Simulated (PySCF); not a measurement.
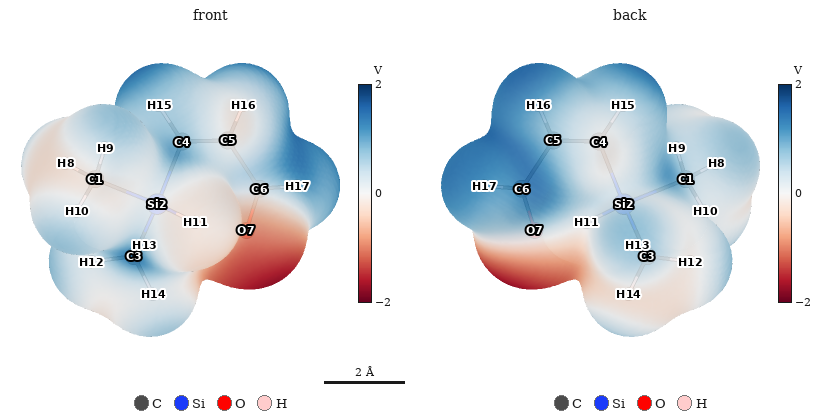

*C$_{5}$H$_{10}$OSi (SMILES C[SiH](C)/C=C\C=O). The electrostatic potential painted on the density surface at 0.004 e/bohr³, seen from the front and from behind; red is negative and blue positive.*

Geometry: GFN2-xTB.

Theory: PBE0/pcSseg-1, SCF density, gas phase, non-relativistic (PySCF).

The calculation's input:

```
{"job": {"kind": "nmr", "xc": "PBE0", "basis": "pcSseg-1"}, "charge": 0, "multiplicity": 1}
C     -1.678645     1.709978    -0.073726
Si    -0.489540     0.307051     0.450852
C     -1.324037    -1.341226    -0.022913
C      1.042167     0.635085    -0.630201
C      2.168510    -0.073740    -0.508790
C      2.223049    -1.125680     0.487499
O      1.292441    -1.411735     1.207504
H     -1.923607     1.663066    -1.131627
H     -1.255396     2.691610     0.118923
H     -2.612917     1.649701     0.475536
H     -0.198338     0.507155     1.873608
H     -2.292496    -1.171124    -0.483597
H     -0.717245    -1.915906    -0.715582
H     -1.474139    -1.955656     0.857427
H      1.001766     1.424391    -1.368237
H      3.052376     0.092809    -1.110570
H      3.179052    -1.673748     0.563983
```

Launched as:

```sh
OMP_NUM_THREADS=1 python probes_run.py task.json out
```

Describe the electrostatic potential map.

Answer. The most negative region (about −1.7 V, or −39 kcal/mol for a unit charge) lies over O7, the most positive (about +1.5 V, or +35 kcal/mol for a unit charge) over C5, C6 and H16. O7 is a likely acceptor of a hydrogen bond.

The PBE0/pcSseg-1 NMR shielding run behind this (17 atoms in its input) needed 81 s of wall time on one thread of Intel Xeon at 2.5 GHz, with a peak memory of 0.8 GiB. The host was shared with other jobs, which can slow a run.
